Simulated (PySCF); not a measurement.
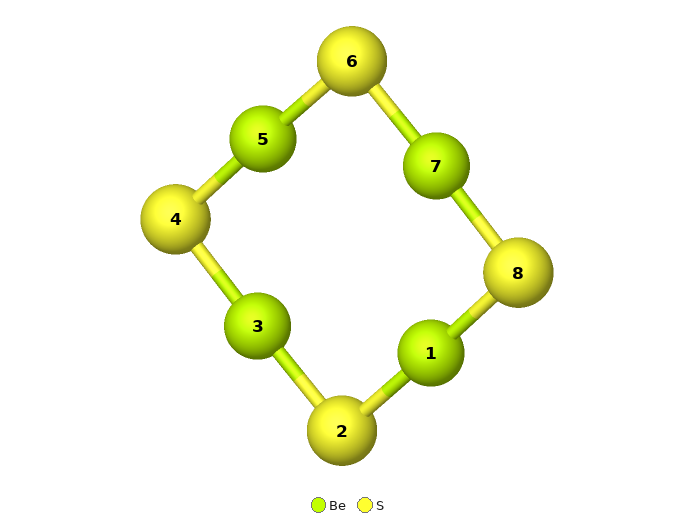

Atoms carry their numbers in the input. Computed geometry: PBE0-D3(BJ)/def2-SVP optimisation. No frequency run is at hand to confirm it as a minimum.

List the bonds and their lengths.

```tsv
bond	length (Å)
Be1–S2	1.898
Be1–S8	1.898
S2–Be3	1.897
Be3–S4	1.897
S4–Be5	1.898
Be5–S6	1.898
S6–Be7	1.897
Be7–S8	1.897
```

The PBE0-D3(BJ)/def2-SVP geometry optimisation behind this (8 atoms in its input) took 70 s of wall time on one thread (processor not recorded).
